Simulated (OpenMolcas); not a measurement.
# Single-point calculation, with input and output: BH2Cl (charge +1) (part 1 of 2)

System: BH2Cl, charge +1, multiplicity 2.
Method: MRCI/STO-3G (OpenMolcas 26.06).

The geometry is that of the parent species in another charge or spin state. The geometry comes from this level: PBE0-D4/def2-TZVP.

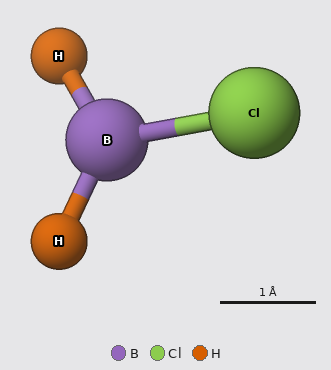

**Figure 1.** The structure (ball-and-stick view, seen at a tilt).

**Input**
```
* BClH2 MRCI

&GATEWAY
  BasLib=$CurrDir
  Coord=struct.xyz
  Basis=STO-3G
  Group=NoSym

&SEWARD

&RASSCF
  FileOrb=$CurrDir/step2.RasOrb
  Spin=2
  Nactel=3 0 0
  Inactive=10
  Ras2=3
  OrbListing=Nothing
  OrbAppear=Compact

&MOTRA
  LumOrb
  Frozen=6

&GUGA
  Electrons=11
  Spin=2
  Inactive=4
  Active=3
  CIAll=1

&MRCI
  SDCI
```

**File struct.xyz**
```
4

B     -0.116700     0.021700    -0.075300
Cl     1.365000    -0.395300     0.721200
H     -1.106200    -0.559500     0.240400
H     -0.086600     0.872800    -0.906600
```

Machine: 1 thread of Arm Neoverse V1, 24 GiB of memory available, shared host.

Command:
```bash
export MOLCAS_MEM=1860
pymolcas step5.inp > step5.log
```

**The program's output**
```
--- Start Module: gateway ---

                                              &GATEWAY

                       available to each process: 1.9 GB of memory, 1 thread

 Basis Set     1 Label: B.STO-3G
 Basis set is read from library:.
 basistype.tbl is not found

 Basis Set     2 Label: CL.STO-3G
 Basis set is read from library:.
 basistype.tbl is not found

 Basis Set     3 Label: H.STO-3G
 Basis set is read from library:.
 basistype.tbl is not found

++    Symmetry information:
      ---------------------

                    Character Table for C1

                             E
                    a        1  x, y, xy, Rz, z, xz, Ry, yz, Rx, I
--

++    Basis set information:
      ----------------------

      Basis set label: B.STO-3G.........

      Electronic valence basis set:
      ------------------
      Associated Effective Charge   5.000000 au
      Associated Actual Charge      5.000000 au
      Nuclear Model: Point charge

      Shell  nPrim  nBasis  Cartesian Spherical Contaminant
         s       6       2        X
         p       3       1        X

      Basis set label: CL.STO-3G.........

      Electronic valence basis set:
      ------------------
      Associated Effective Charge  17.000000 au
      Associated Actual Charge     17.000000 au
      Nuclear Model: Point charge

      Shell  nPrim  nBasis  Cartesian Spherical Contaminant
         s       9       3        X
         p       6       2        X

      Basis set label: H.STO-3G.........

      Electronic valence basis set:
      ------------------
      Associated Effective Charge   1.000000 au
      Associated Actual Charge      1.000000 au
      Nuclear Model: Point charge

      Shell  nPrim  nBasis  Cartesian Spherical Contaminant
         s       3       1        X
--

++    Molecular structure info:
      -------------------------

                    ************************************************
                    **** Cartesian Coordinates / bohr, angstrom ****
                    ************************************************

     Center  Label                x              y              z                     x              y              z
        1      B1              -0.220531       0.041007      -0.142296             -0.116700       0.021700      -0.075300
        2      CL2              2.579476      -0.747009       1.362870              1.365000      -0.395300       0.721200
        3      H3              -2.090415      -1.057302       0.454290             -1.106200      -0.559500       0.240400
        4      H4              -0.163650       1.649353      -1.713226             -0.086600       0.872800      -0.906600

                    ***************************************
                    *    InterNuclear Distances / bohr    *
                    ***************************************

               1 B1            2 CL2           3 H3            4 H4
    1 B1       0.000000
    2 CL2      3.275139        0.000000
    3 H3       2.249147        4.767566        0.000000
    4 H4       2.248962        4.767563        3.966929        0.000000

                    *******************************************
                    *    InterNuclear Distances / angstrom    *
                    *******************************************

               1 B1            2 CL2           3 H3            4 H4
    1 B1       0.000000
    2 CL2      1.733129        0.000000
    3 H3       1.190198        2.522887        0.000000
    4 H4       1.190100        2.522886        2.099209        0.000000

                    **************************************
                    *    Valence Bond Angles / degree    *
                    **************************************
                          Atom centers                 Phi
                      3 H3       1 B1       4 H4       123.75
--

            Nuclear Potential Energy             37.78301597 au

--- Stop Module: gateway /rc=_RC_ALL_IS_WELL_ ---

--- Start Module: seward ---

                                              &SEWARD

                       available to each process: 1.9 GB of memory, 1 thread

               SEWARD will generate:
                  Multipole Moment integrals up to order  2
                  Kinetic Energy integrals
                  Nuclear Attraction integrals (point charge)
                  One-Electron Hamiltonian integrals
                  Velocity integrals
                  Orbital angular momentum around (  1.7815  -0.5224   0.9339 )
                  Velocity quadrupole around (  1.7815  -0.5224   0.9339 )
                  Two-Electron Repulsion integrals

                   Integrals are discarded if absolute value <: 1.00E-14
                   Integral cutoff threshold is set to       <: 1.00E-16

            Nuclear Potential Energy             37.78301597 au

      Basis set specifications :
      Symmetry species         a
      Basis functions           16

--- Stop Module: seward /rc=_RC_ALL_IS_WELL_ ---

--- Start Module: rasscf ---

                                              &RASSCF

                       available to each process: 1.9 GB of memory, 1 thread

      Header of the ONEINT file:
      --------------------------

      OrdInt status: non-squared

      Cartesian coordinates in angstrom:
      -----------------------------------------------------
      No.  Label        X            Y            Z
      -----------------------------------------------------
       1   B1        -0.11670000   0.02170000  -0.07530000
       2   CL2        1.36500000  -0.39530000   0.72120000
       3   H3        -1.10620000  -0.55950000   0.24040000
       4   H4        -0.08660000   0.87280000  -0.90660000
      -----------------------------------------------------
      Nuclear repulsion energy =   37.78301597

++    Wave function specifications:
      -----------------------------

      Number of closed shell electrons          20
      Number of electrons in active shells       3
      Max number of holes in RAS1 space          0
      Max nr of electrons in RAS3 space          0
      Number of inactive orbitals               10
      Number of active orbitals                  3
      Number of secondary orbitals               3
      Spin quantum number                      0.5
      State symmetry                             1
--

++    Orbital specifications:
      -----------------------

      Symmetry species                           1
                                                 a
      Frozen orbitals                            0
      Inactive orbitals                         10
      Active orbitals                            3
      RAS1 orbitals                              0
      RAS2 orbitals                              3
      RAS3 orbitals                              0
      Secondary orbitals                         3
      Deleted orbitals                           0
      Number of basis functions                 16
--

++    CI expansion specifications:
      ----------------------------

      Number of CSFs                             8
      Number of determinants                     9
      Number of root(s) required                 1
      Root chosen for geometry opt.              1
      CI root used                               1

      highest root included in the CI            1
      max. size of the explicit Hamiltonian      8
--

++    Optimization specifications:
      ----------------------------

      RASSCF algorithm: Conventional
      Maximum number of macro iterations       200
      Maximum number of SX iterations          100
      Threshold for RASSCF energy            1.000E-08
      Threshold for max MO rotation          1.000E-01
      Threshold for max BLB element          1.000E-04
      Level shift parameter                  5.000E-01
      Make Quasi-Newton update
--

      The MO-coefficients are taken from the file:
      step2.RasOrb
      Title: RASSCF average (pseudo-natural) orbitals

      Total molecular charge    1.00

      ************************************************************************************************************************
      *                                            Wave function control section                                             *
      ************************************************************************************************************************

                                         RASSCF iterations: Energy and convergence statistics
                                         ----------------------------------------------------

          iter iter root      energy       change     param      element    value   shift minimum  type update hh:mm:ss
 Nr of preliminary CI iterations:   1
        1   1    3    1  -479.77287896    0.00E+00   4.63E-06   11  16 1 -3.49E-06   0.27   0.00    SX    NO    0:00:00
        2   1    3    1  -479.77287896   -4.37E-11  -2.00E-06    9  15 1 -1.59E-06   0.27   0.00    SX    NO    0:00:00
        3   1    2    1  -479.77287896   -1.00E-11   1.39E-06    9  15 1 -8.32E-07   0.27   0.00    SX    NO    0:00:00
        4   1    2    1  -479.77287896   -3.41E-12   9.89E-07   10  14 1 -4.50E-07   0.27   0.00    SX    NO    0:00:00
      Convergence after  4 iterations
        5   1    2    1  -479.77287896   -7.39E-13   9.89E-07   10  14 1 -2.78E-07   0.27   0.00    SX    NO    0:00:00

      ************************************************************************************************************************
                                                      Wave function printout:
                       occupation of active orbitals, and spin coupling of open shells (u,d: Spin up or down)
      ************************************************************************************************************************

      Note: transformation to natural orbitals
      has been made, which may change the order of the CSFs.

      printout of CI-coefficients larger than  0.05 for root  1
      energy=    -479.772879
      conf/sym  111     Coeff  Weight
             1  2u0   0.99523 0.99048
             8  0u2   0.08837 0.00781

      Natural orbitals and occupation numbers for root  1
      sym 1:   1.982241   0.999803   0.017955

      ************************************************************************************************************************
      *                                                    Final results                                                     *
      ************************************************************************************************************************

++    Final optimization conditions:
      ------------------------------

      Average CI energy                            -479.77287896
      RASSCF energy for state  1                   -479.77287896
      Super-CI energy                                -0.00000000
      RASSCF energy change                           -0.00000000
      Max change in MO coefficients               8.909E-07
      Max non-diagonal density matrix element     9.888E-07
      Maximum BLB matrix element                 -2.775E-07
      (orbital pair  10,  14 in symmetry   1)
      Norm of electronic gradient            5.990E-07
--

      Final state energy(ies):
      ------------------------

::    RASSCF root number  1 Total energy:   -479.77287896
      Von Neumann Entropy (Root   1) =  0.57384

      Mulliken population analysis for root number:  1
      -----------------------------------------------

++    Molecular charges:
      ------------------

      Mulliken charges per centre
      ---------------------------

                B1      CL2     H3      H4
      Total    4.6485 16.5438  0.8991  0.9086

      N-E      0.3515  0.4562  0.1009  0.0914

      Total electronic charge=   23.000000

      Total            charge=    1.000000
--

      Expectation values of various properties for root number:  1
      -----------------------------------------------------------

++    Molecular properties:
      ---------------------

      Charge (e):
                      =    1.0000
      Dipole Moment (debye):
      Origin of the operator (angstrom)=    0.9427   -0.2765    0.4942
                   X= -1.7955E+00               Y=  4.7838E-01               Z= -9.3864E-01           Total=  2.0818E+00
      Center of Charge (angstrom)
                     X=    0.56892444               Y=   -0.17686809               Z=    0.29879187
      Quadrupole Moment (debye*angstrom):
      Origin of the operator (angstrom)=    0.9427   -0.2765    0.4942
                  XX= -1.3519E+01              XY= -3.1629E-01              XZ=  1.0322E+00              YY= -1.5623E+01
                  YZ= -7.3906E-01              ZZ= -1.5292E+01
      In traceless form (debye*angstrom)
                  XX=  1.9380E+00              XY= -4.7444E-01              XZ=  1.5483E+00              YY= -1.2173E+00
                  YZ= -1.1086E+00              ZZ= -7.2077E-01
--

      Mulliken spin population analysis for root number:  1
      ---------------------------------------------------

++    Molecular charges:
      ------------------

      Mulliken spin population per centre
      ---------------------------

                B1      CL2     H3      H4
      Total   -0.0030  0.9065  0.0336  0.0629

      Total electronic spin=    1.000000
--

      Average orbitals are written to the RASORB file
      Natural orbitals for root   1 are written to the RASORB.1 file
      Spin density orbitals for root   1 are written to the SPDORB.1 file

--- Stop Module: rasscf /rc=_RC_ALL_IS_WELL_ ---

--- Start Module: motra ---

                                               &MOTRA

                       available to each process: 1.9 GB of memory, 1 thread

      *** WARNING: Default frozen orbitals is overwritten by user input.
      *** Default values:   6

      Header of the integral files:

      Header of MO coefficients source file:
      * RASSCF average (pseudo-natural) orbitals

      Cartesian coordinates in angstrom:
      -----------------------------------------------------
      No.  Label        X            Y            Z
      -----------------------------------------------------
       1   B1        -0.11670000   0.02170000  -0.07530000
       2   CL2        1.36500000  -0.39530000   0.72120000
       3   H3        -1.10620000  -0.55950000   0.24040000
       4   H4        -0.08660000   0.87280000  -0.90660000
      -----------------------------------------------------
      Nuclear repulsion energy =   37.78301597

      Orbital specifications:
      -----------------------

      Symmetry species:              1
      Number of basis functions:    16
      Frozen orbitals:               6
      Deleted orbitals:              0
      Number of orbitals used:      10

       SYMMETRY  BASIS FUNCTIONS       ORBITALS      INTEGRALS   CPU(SEC)  I/O(SEC)
        1 1 1 1   16  16  16  16    10  10  10  10        1540       0.00      0.00

       TOTAL CPU TIME(SEC)    0.00TOTAL I/O TIME(SEC)    0.00

--- Stop Module: motra /rc=_RC_ALL_IS_WELL_ ---

--- Start Module: guga ---

                                               &GUGA

                       available to each process: 1.9 GB of memory, 1 thread
```

The OpenMolcas run behind this (4 atoms in its input) took 2 s on one thread of Arm Neoverse V1. The machine was shared, so the time is rough.
